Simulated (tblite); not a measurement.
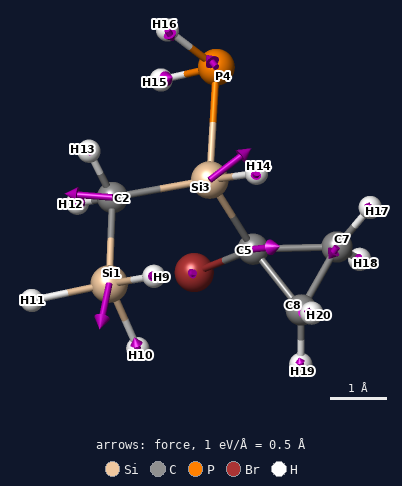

Starting geometry of C4H12BrPSi2 with the computed forces as purple arrows. The picture is a ball-and-stick view, seen at a tilt.

All numbers below come from GFN2-xTB geometry optimisation, gas phase (tblite). 

Q: What follows when this structure is relaxed?

A: It isn't relaxed: the largest force vector, on a Si atom, is 1.92 eV/Å. The final displacements have little in common with the starting forces (cosine between the two patterns 0.21). The atom that moves furthest after the best rigid fit is an H atom (0.31 Å). Largest moves by element: H 0.31 Å, P 0.20 Å, Si 0.20 Å, Br 0.19 Å, C 0.13 Å. Among the contacts that change: C–Si 1.825 → 1.901 Å, C–Si 1.849 → 1.909 Å, H–P 1.424 → 1.383 Å, Br–C 1.910 → 1.950 Å. Among the angles between lasting bonds that change: C–Si–P 107.9° → 116.6°, Si–C–Si 107.7° → 116.0°, C–Si–C 115.5° → 108.4°. The energy falls by 0.326 eV in 105 geometry steps. Cost: 2.1 s on 1 thread of Arm Neoverse N1 (shared host).
